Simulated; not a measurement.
# A spherical quantum dot from 13 to 18 electrons

Which level does each new electron take in a parabolic well with ω = 2.44 hartree*, with a point charge of +2 at the centre, and at which counts is the dot hardest to charge further? Each count tries a few candidate levels and keeps the lowest.

The numbers are computed with a radial solver (version 2): non-relativistic spin-polarised Kohn-Sham, LDA (Slater exchange, Perdew-Wang correlation), spherically averaged shells.

**1. The system**

| Item | Value |
| --- | --- |
| well | a parabolic well with ω = 2.44 hartree*, with a point charge of +2 at the centre |
| functional | LDA (Slater exchange, Perdew-Wang correlation) |
| levels | named by radial order: 1s, 1p, 1d, 2s, 1f and so on |
| units | effective atomic units, hartree* and bohr* |
| configuration carried in | 1s2 1p6 1d(up 2, down 0) 2s2 (N = 12, energy 101.941152) |

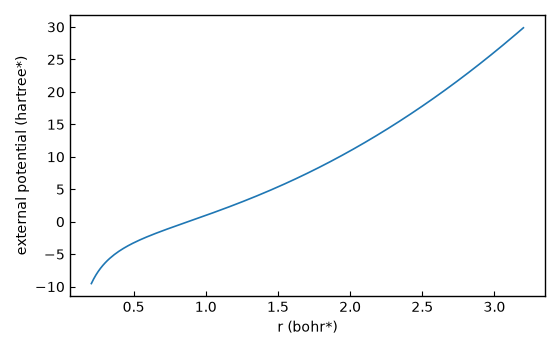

The external potential that the electrons feel.

The runs follow, count by count.

**2. N = 13**

Trying: add 1d up. Settings of this run:

```ini
kind = parabolic
xc = PW
omega = 2.44  # hartree
z = 2  # e
electrons = 13
background = 0  # e
configuration = 1s2 1p6 1d(up 3, down 0) 2s2
```

Run with:

```bash
$ python run_model.py task.json out
```

task.json names the series; the program runs every candidate in turn, and a move starts from the lowest state found so far. In the records, mag is the spin moment and err the last SCF error; their hartree and bohr are effective units.

Results of the run (chosen fields of its result record, rounded):

```text
{
  "status": "converged",
  "energy_total [hartree]": 117.469669,
  "energy_kinetic [hartree]": 37.34917,
  "energy_external [hartree]": 19.62177,
  "energy_hartree [hartree]": 70.18539,
  "energy_xc [hartree]": -9.686659,
  "energy_background [hartree]": 0.0,
  "orbitals [level, occupation, hartree, mean radius in bohr]": [
    ["1s up", 1, 11.4168, 0.683166],
    ["1p up", 3, 13.9071, 1.08002],
    ["1d up", 3, 15.8462, 1.29149],
    ["2s up", 1, 15.164, 1.1347],
    ["1s down", 1, 11.4746, 0.675236],
    ["1p down", 3, 14.0142, 1.07674],
    ["2s down", 1, 15.2527, 1.13997]
  ],
  "r2_mean [bohr^2]": 1.33832,
  "mag [bohr magneton]": 3,
  "err": 3.8e-10
}
```

Trying: add 1d down. Changed: configuration = 1s2 1p6 1d(up 2, down 1) 2s2.

Result:

```text
{
  "status": "converged",
  "energy_total [hartree]": 117.546863,
  "energy_kinetic [hartree]": 37.33204,
  "energy_external [hartree]": 19.65051,
  "energy_hartree [hartree]": 70.17138,
  "energy_xc [hartree]": -9.60706,
  "energy_background [hartree]": 0.0,
  "orbitals [level, occupation, hartree, mean radius in bohr]": [
    ["1s up", 1, 11.433, 0.680739],
    ["1p up", 3, 13.9381, 1.07912],
    ["1d up", 2, 15.8798, 1.29185],
    ["2s up", 1, 15.1888, 1.13631],
    ["1s down", 1, 11.4522, 0.678132],
    ["1p down", 3, 13.9734, 1.07807],
    ["1d down", 1, 15.9181, 1.29222],
    ["2s down", 1, 15.2179, 1.13807]
  ],
  "r2_mean [bohr^2]": 1.338932,
  "mag [bohr magneton]": 1,
  "err": 2.1e-10
}
```

Trying: add 1f up. Changed: configuration = 1s2 1p6 1d(up 2, down 0) 2s2 1f(up 1, down 0).

Result:

```text
{
  "status": "converged",
  "energy_total [hartree]": 119.433237,
  "energy_kinetic [hartree]": 38.63135,
  "energy_external [hartree]": 20.84092,
  "energy_hartree [hartree]": 69.56348,
  "energy_xc [hartree]": -9.602508,
  "energy_background [hartree]": 0.0,
  "orbitals [level, occupation, hartree, mean radius in bohr]": [
    ["1s up", 1, 11.3556, 0.680572],
    ["1p up", 3, 13.8638, 1.07742],
    ["1d up", 2, 15.8118, 1.28967],
    ["2s up", 1, 15.1228, 1.13433],
    ["1f up", 1, 17.778, 1.45181],
    ["1s down", 1, 11.4043, 0.672819],
    ["1p down", 3, 13.9636, 1.07259],
    ["2s down", 1, 15.2131, 1.138]
  ],
  "r2_mean [bohr^2]": 1.36625,
  "mag [bohr magneton]": 3,
  "err": 3.3e-10
}
```

Trying: move 1d up to 1d down: the same state as a run above.

Trying: move 2s down to 1d up. Changed: configuration = 1s2 1p6 1d(up 4, down 0) 2s(up 1, down 0).

Result:

```text
{
  "status": "converged",
  "energy_total [hartree]": 118.047582,
  "energy_kinetic [hartree]": 37.19984,
  "energy_external [hartree]": 20.85935,
  "energy_hartree [hartree]": 69.75878,
  "energy_xc [hartree]": -9.770385,
  "energy_background [hartree]": 0.0,
  "orbitals [level, occupation, hartree, mean radius in bohr]": [
    ["1s up", 1, 11.2744, 0.666019],
    ["1p up", 3, 13.8636, 1.07518],
    ["1d up", 4, 15.818, 1.28983],
    ["2s up", 1, 15.0659, 1.13559],
    ["1s down", 1, 11.4192, 0.663824],
    ["1p down", 3, 14.0348, 1.06954]
  ],
  "r2_mean [bohr^2]": 1.341822,
  "mag [bohr magneton]": 5,
  "err": 2e-09
}
```

Trying: move 2s down to 1d down. Changed: configuration = 1s2 1p6 1d(up 3, down 1) 2s(up 1, down 0).

Result:

```text
{
  "status": "converged",
  "energy_total [hartree]": 118.194966,
  "energy_kinetic [hartree]": 37.16382,
  "energy_external [hartree]": 20.92081,
  "energy_hartree [hartree]": 69.72886,
  "energy_xc [hartree]": -9.618519,
  "energy_background [hartree]": 0.0,
  "orbitals [level, occupation, hartree, mean radius in bohr]": [
    ["1s up", 1, 11.286, 0.663615],
    ["1p up", 3, 13.8908, 1.07428],
    ["1d up", 3, 15.8478, 1.29017],
    ["2s up", 1, 15.0871, 1.13709],
    ["1s down", 1, 11.3938, 0.666884],
    ["1p down", 3, 13.9883, 1.07143],
    ["1d down", 1, 15.9546, 1.28989]
  ],
  "r2_mean [bohr^2]": 1.342967,
  "mag [bohr magneton]": 3,
  "err": 1.4e-10
}
```

| candidate | configuration | above the lowest (hartree*) |
| --- | --- | --- |
| add 1d up | 1s2 1p6 1d(up 3, down 0) 2s2 | lowest |
| add 1d down | 1s2 1p6 1d(up 2, down 1) 2s2 | 0.0772 |
| add 1f up | 1s2 1p6 1d(up 2, down 0) 2s2 1f(up 1, down 0) | 1.96 |
| move 1d up to 1d down | 1s2 1p6 1d(up 2, down 1) 2s2 | 0.0772 |
| move 2s down to 1d up | 1s2 1p6 1d(up 4, down 0) 2s(up 1, down 0) | 0.578 |
| move 2s down to 1d down | 1s2 1p6 1d(up 3, down 1) 2s(up 1, down 0) | 0.725 |

Lowest: 1s2 1p6 1d(up 3, down 0) 2s2.

**3. Electron number 14**

Trying: add 1d up. Settings of this run:

```ini
kind = parabolic
xc = PW
omega = 2.44  # hartree
z = 2  # e
electrons = 14
background = 0  # e
configuration = 1s2 1p6 1d(up 4, down 0) 2s2
```

Results of the run (chosen fields of its result record, rounded):

```text
{
  "status": "converged",
  "energy_total [hartree]": 133.632222,
  "energy_kinetic [hartree]": 40.11419,
  "energy_external [hartree]": 24.53331,
  "energy_hartree [hartree]": 79.49315,
  "energy_xc [hartree]": -10.50843,
  "energy_background [hartree]": 0.0,
  "orbitals [level, occupation, hartree, mean radius in bohr]": [
    ["1s up", 1, 12.1282, 0.688454],
    ["1p up", 3, 14.5763, 1.09068],
    ["1d up", 4, 16.4781, 1.30295],
    ["2s up", 1, 15.8014, 1.14341],
    ["1s down", 1, 12.2016, 0.678245],
    ["1p down", 3, 14.7114, 1.08666],
    ["2s down", 1, 15.9126, 1.15031]
  ],
  "r2_mean [bohr^2]": 1.394411,
  "mag [bohr magneton]": 4,
  "err": 6.4e-10
}
```

Trying: add 1d down. Changed: configuration = 1s2 1p6 1d(up 3, down 1) 2s2.

Result:

```text
{
  "status": "converged",
  "energy_total [hartree]": 133.741089,
  "energy_kinetic [hartree]": 40.0908,
  "energy_external [hartree]": 24.57358,
  "energy_hartree [hartree]": 79.47294,
  "energy_xc [hartree]": -10.39623,
  "energy_background [hartree]": 0.0,
  "orbitals [level, occupation, hartree, mean radius in bohr]": [
    ["1s up", 1, 12.1426, 0.686173],
    ["1p up", 3, 14.604, 1.08989],
    ["1d up", 3, 16.508, 1.30332],
    ["2s up", 1, 15.8232, 1.14492],
    ["1s down", 1, 12.179, 0.681153],
    ["1p down", 3, 14.6707, 1.08798],
    ["1d down", 1, 16.58, 1.30411],
    ["2s down", 1, 15.8777, 1.14837]
  ],
  "r2_mean [bohr^2]": 1.395217,
  "mag [bohr magneton]": 2,
  "err": 4.2e-10
}
```

Trying: add 1f up. Changed: configuration = 1s2 1p6 1d(up 3, down 0) 2s2 1f(up 1, down 0).

Result:

```text
{
  "status": "converged",
  "energy_total [hartree]": 135.561936,
  "energy_kinetic [hartree]": 41.39373,
  "energy_external [hartree]": 25.73499,
  "energy_hartree [hartree]": 78.85899,
  "energy_xc [hartree]": -10.42578,
  "energy_background [hartree]": 0.0,
  "orbitals [level, occupation, hartree, mean radius in bohr]": [
    ["1s up", 1, 12.0689, 0.685901],
    ["1p up", 3, 14.5342, 1.08801],
    ["1d up", 3, 16.4449, 1.30103],
    ["2s up", 1, 15.7619, 1.14292],
    ["1f up", 1, 18.3773, 1.46307],
    ["1s down", 1, 12.1337, 0.675878],
    ["1p down", 3, 14.6626, 1.08252],
    ["2s down", 1, 15.8746, 1.14834]
  ],
  "r2_mean [bohr^2]": 1.420055,
  "mag [bohr magneton]": 4,
  "err": 5.7e-10
}
```

Trying: move 1d up to 1d down: the same state as a run above.

Trying: move 2s down to 1d up. Changed: configuration = 1s2 1p6 1d(up 5, down 0) 2s(up 1, down 0).

Result:

```text
{
  "status": "converged",
  "energy_total [hartree]": 134.183471,
  "energy_kinetic [hartree]": 39.97427,
  "energy_external [hartree]": 25.74967,
  "energy_hartree [hartree]": 79.08042,
  "energy_xc [hartree]": -10.62089,
  "energy_background [hartree]": 0.0,
  "orbitals [level, occupation, hartree, mean radius in bohr]": [
    ["1s up", 1, 11.9891, 0.670874],
    ["1p up", 3, 14.536, 1.08575],
    ["1d up", 5, 16.4529, 1.30132],
    ["2s up", 1, 15.7067, 1.14458],
    ["1s down", 1, 12.1471, 0.666726],
    ["1p down", 3, 14.7323, 1.07945]
  ],
  "r2_mean [bohr^2]": 1.397499,
  "mag [bohr magneton]": 6,
  "err": 1.3e-09
}
```

Trying: move 2s down to 1d down. Changed: configuration = 1s2 1p6 1d(up 4, down 1) 2s(up 1, down 0).

Result:

```text
{
  "status": "converged",
  "energy_total [hartree]": 134.359034,
  "energy_kinetic [hartree]": 39.933,
  "energy_external [hartree]": 25.82128,
  "energy_hartree [hartree]": 79.0448,
  "energy_xc [hartree]": -10.44005,
  "energy_background [hartree]": 0.0,
  "orbitals [level, occupation, hartree, mean radius in bohr]": [
    ["1s up", 1, 11.9992, 0.66858],
    ["1p up", 3, 14.5604, 1.08493],
    ["1d up", 4, 16.4796, 1.30165],
    ["2s up", 1, 15.7254, 1.146],
    ["1s down", 1, 12.1217, 0.669784],
    ["1p down", 3, 14.6862, 1.08131],
    ["1d down", 1, 16.6164, 1.30183]
  ],
  "r2_mean [bohr^2]": 1.398776,
  "mag [bohr magneton]": 4,
  "err": 9.7e-11
}
```

| candidate | configuration | above the lowest (hartree*) |
| --- | --- | --- |
| add 1d up | 1s2 1p6 1d(up 4, down 0) 2s2 | lowest |
| add 1d down | 1s2 1p6 1d(up 3, down 1) 2s2 | 0.109 |
| add 1f up | 1s2 1p6 1d(up 3, down 0) 2s2 1f(up 1, down 0) | 1.93 |
| move 1d up to 1d down | 1s2 1p6 1d(up 3, down 1) 2s2 | 0.109 |
| move 2s down to 1d up | 1s2 1p6 1d(up 5, down 0) 2s(up 1, down 0) | 0.551 |
| move 2s down to 1d down | 1s2 1p6 1d(up 4, down 1) 2s(up 1, down 0) | 0.727 |

Lowest: 1s2 1p6 1d(up 4, down 0) 2s2.

From the same record, its empty bound levels (hartree) and its density (bohr, e/bohr³):

```text
empty: [["1f up", 18.405], ["2p up", 18.463], ["1g up", 20.397], ["1d down", 16.625], ["1f down", 18.546], ["2p down", 18.559], ["1g down", 20.526]]
r: [0.04723, 0.1659, 0.2846, 0.4033, 0.522, 0.6407, 0.7594, 0.8781, 0.9968, 1.115, 1.234, 1.353, 1.472, 1.59, 1.709, 1.828, 1.946, 2.065, 2.184, 2.302]
n: [8.429, 5.241, 3.315, 2.199, 1.594, 1.291, 1.144, 1.051, 0.9531, 0.8258, 0.6703, 0.5054, 0.352, 0.2269, 0.1341, 0.07297, 0.03674, 0.01693, 0.007181, 0.002834]
```

**4. Electron number 15**

Trying: add 1d up. Settings of this run:

```ini
kind = parabolic
xc = PW
omega = 2.44  # hartree
z = 2  # e
electrons = 15
background = 0  # e
configuration = 1s2 1p6 1d(up 5, down 0) 2s2
```

Results of the run (chosen fields of its result record, rounded):

```text
{
  "status": "converged",
  "energy_total [hartree]": 150.424285,
  "energy_kinetic [hartree]": 42.79176,
  "energy_external [hartree]": 29.64562,
  "energy_hartree [hartree]": 89.3389,
  "energy_xc [hartree]": -11.352,
  "energy_background [hartree]": 0.0,
  "orbitals [level, occupation, hartree, mean radius in bohr]": [
    ["1s up", 1, 12.8305, 0.693475],
    ["1p up", 3, 15.2389, 1.10112],
    ["1d up", 5, 17.1052, 1.31427],
    ["2s up", 1, 16.4334, 1.15211],
    ["1s down", 1, 12.9181, 0.681102],
    ["1p down", 3, 15.3995, 1.09646],
    ["2s down", 1, 16.5648, 1.16061]
  ],
  "r2_mean [bohr^2]": 1.447062,
  "mag [bohr magneton]": 5,
  "err": 8.7e-10
}
```

Trying: add 1d down. Changed: configuration = 1s2 1p6 1d(up 4, down 1) 2s2.

Result:

```text
{
  "status": "converged",
  "energy_total [hartree]": 150.561537,
  "energy_kinetic [hartree]": 42.76315,
  "energy_external [hartree]": 29.69617,
  "energy_hartree [hartree]": 89.31283,
  "energy_xc [hartree]": -11.21061,
  "energy_background [hartree]": 0.0,
  "orbitals [level, occupation, hartree, mean radius in bohr]": [
    ["1s up", 1, 12.8432, 0.69131],
    ["1p up", 3, 15.264, 1.10041],
    ["1d up", 4, 17.1321, 1.31463],
    ["2s up", 1, 16.4528, 1.15355],
    ["1s down", 1, 12.8953, 0.684021],
    ["1p down", 3, 15.3589, 1.09777],
    ["1d down", 1, 17.2341, 1.31589],
    ["2s down", 1, 16.5299, 1.15862]
  ],
  "r2_mean [bohr^2]": 1.448015,
  "mag [bohr magneton]": 3,
  "err": 6.9e-10
}
```

Trying: add 1f up. Changed: configuration = 1s2 1p6 1d(up 4, down 0) 2s2 1f(up 1, down 0).

Result:

```text
{
  "status": "converged",
  "energy_total [hartree]": 152.321355,
  "energy_kinetic [hartree]": 44.068,
  "energy_external [hartree]": 30.83034,
  "energy_hartree [hartree]": 88.69382,
  "energy_xc [hartree]": -11.27081,
  "energy_background [hartree]": 0.0,
  "orbitals [level, occupation, hartree, mean radius in bohr]": [
    ["1s up", 1, 12.7729, 0.690961],
    ["1p up", 3, 15.1981, 1.09841],
    ["1d up", 4, 17.0731, 1.31227],
    ["2s up", 1, 16.3954, 1.15154],
    ["1f up", 1, 18.973, 1.47426],
    ["1s down", 1, 12.8525, 0.678783],
    ["1p down", 3, 15.3524, 1.09234],
    ["2s down", 1, 16.5281, 1.15865]
  ],
  "r2_mean [bohr^2]": 1.470729,
  "mag [bohr magneton]": 5,
  "err": 8e-10
}
```

Trying: move 1d up to 1d down: the same state as a run above.

| candidate | configuration | above the lowest (hartree*) |
| --- | --- | --- |
| add 1d up | 1s2 1p6 1d(up 5, down 0) 2s2 | lowest |
| add 1d down | 1s2 1p6 1d(up 4, down 1) 2s2 | 0.137 |
| add 1f up | 1s2 1p6 1d(up 4, down 0) 2s2 1f(up 1, down 0) | 1.90 |
| move 1d up to 1d down | 1s2 1p6 1d(up 4, down 1) 2s2 | 0.137 |

Lowest: 1s2 1p6 1d(up 5, down 0) 2s2.

**5. N = 16**

Trying: add 1d down. Settings of this run:

```ini
kind = parabolic
xc = PW
omega = 2.44  # hartree
z = 2  # e
electrons = 16
background = 0  # e
configuration = 1s2 1p6 1d(up 5, down 1) 2s2
```

Results of the run (chosen fields of its result record, rounded):

```text
{
  "status": "converged",
  "energy_total [hartree]": 168.00386,
  "energy_kinetic [hartree]": 45.35317,
  "energy_external [hartree]": 35.01772,
  "energy_hartree [hartree]": 99.67965,
  "energy_xc [hartree]": -12.04668,
  "energy_background [hartree]": 0.0,
  "orbitals [level, occupation, hartree, mean radius in bohr]": [
    ["1s up", 1, 13.5351, 0.696183],
    ["1p up", 3, 15.9178, 1.11073],
    ["1d up", 5, 17.7517, 1.3258],
    ["2s up", 1, 17.077, 1.16218],
    ["1s down", 1, 13.6015, 0.686736],
    ["1p down", 3, 16.0384, 1.10745],
    ["1d down", 1, 17.8808, 1.32754],
    ["2s down", 1, 17.1747, 1.16882]
  ],
  "r2_mean [bohr^2]": 1.497982,
  "mag [bohr magneton]": 4,
  "err": 1.1e-09
}
```

Trying: add 1f up. Changed: configuration = 1s2 1p6 1d(up 5, down 0) 2s2 1f(up 1, down 0).

Result:

```text
{
  "status": "converged",
  "energy_total [hartree]": 169.706482,
  "energy_kinetic [hartree]": 46.65852,
  "energy_external [hartree]": 36.12613,
  "energy_hartree [hartree]": 99.05657,
  "energy_xc [hartree]": -12.13473,
  "energy_background [hartree]": 0.0,
  "orbitals [level, occupation, hartree, mean radius in bohr]": [
    ["1s up", 1, 13.4679, 0.695777],
    ["1p up", 3, 15.8554, 1.10863],
    ["1d up", 5, 17.6962, 1.3234],
    ["2s up", 1, 17.023, 1.16018],
    ["1f up", 1, 19.5646, 1.48539],
    ["1s down", 1, 13.5608, 0.681537],
    ["1p down", 3, 16.0333, 1.10205],
    ["2s down", 1, 17.1741, 1.1689]
  ],
  "r2_mean [bohr^2]": 1.518857,
  "mag [bohr magneton]": 6,
  "err": 1.2e-09
}
```

Trying: add 2p up. Changed: configuration = 1s2 1p6 1d(up 5, down 0) 2s2 2p(up 1, down 0).

Result:

```text
{
  "status": "converged",
  "energy_total [hartree]": 169.780672,
  "energy_kinetic [hartree]": 46.61488,
  "energy_external [hartree]": 35.78118,
  "energy_hartree [hartree]": 99.49594,
  "energy_xc [hartree]": -12.11132,
  "energy_background [hartree]": 0.0,
  "orbitals [level, occupation, hartree, mean radius in bohr]": [
    ["1s up", 1, 13.5433, 0.705102],
    ["1p up", 3, 15.8783, 1.11391],
    ["1d up", 5, 17.703, 1.32657],
    ["2s up", 1, 17.0599, 1.16038],
    ["2p up", 1, 19.648, 1.34004],
    ["1s down", 1, 13.6695, 0.694969],
    ["1p down", 3, 16.0589, 1.111],
    ["2s down", 1, 17.2123, 1.16587]
  ],
  "r2_mean [bohr^2]": 1.519082,
  "mag [bohr magneton]": 6,
  "err": 1e-09
}
```

Trying: move 1d up to 1d down. Changed: configuration = 1s2 1p6 1d(up 4, down 2) 2s2.

Result:

```text
{
  "status": "converged",
  "energy_total [hartree]": 168.100062,
  "energy_kinetic [hartree]": 45.33378,
  "energy_external [hartree]": 35.05286,
  "energy_hartree [hartree]": 99.66106,
  "energy_xc [hartree]": -11.94763,
  "energy_background [hartree]": 0.0,
  "orbitals [level, occupation, hartree, mean radius in bohr]": [
    ["1s up", 1, 13.5485, 0.694035],
    ["1p up", 3, 15.9432, 1.11004],
    ["1d up", 4, 17.7789, 1.3262],
    ["2s up", 1, 17.0969, 1.16364],
    ["1s down", 1, 13.5815, 0.689369],
    ["1p down", 3, 16.0029, 1.10847],
    ["1d down", 2, 17.8426, 1.32709],
    ["2s down", 1, 17.1451, 1.16695]
  ],
  "r2_mean [bohr^2]": 1.498611,
  "mag [bohr magneton]": 2,
  "err": 4.3e-10
}
```

| candidate | configuration | above the lowest (hartree*) |
| --- | --- | --- |
| add 1d down | 1s2 1p6 1d(up 5, down 1) 2s2 | lowest |
| add 1f up | 1s2 1p6 1d(up 5, down 0) 2s2 1f(up 1, down 0) | 1.70 |
| add 2p up | 1s2 1p6 1d(up 5, down 0) 2s2 2p(up 1, down 0) | 1.78 |
| move 1d up to 1d down | 1s2 1p6 1d(up 4, down 2) 2s2 | 0.0962 |

Lowest: 1s2 1p6 1d(up 5, down 1) 2s2.

From the same record, its empty bound levels (hartree) and its density (bohr, e/bohr³):

```text
empty: [["1f up", 19.613], ["2p up", 19.677], ["1g up", 21.544], ["1f down", 19.737], ["2p down", 19.762], ["1g down", 21.656]]
r: [0.04896, 0.172, 0.295, 0.418, 0.541, 0.6641, 0.7871, 0.9101, 1.033, 1.156, 1.279, 1.402, 1.525, 1.648, 1.771, 1.894, 2.017, 2.14, 2.263, 2.386]
n: [8.177, 4.999, 3.119, 2.061, 1.515, 1.266, 1.163, 1.099, 1.014, 0.8842, 0.7174, 0.5372, 0.3695, 0.2329, 0.1343, 0.07086, 0.03418, 0.01508, 0.006101, 0.002258]
```

(Part 1 of 2 ends here.)
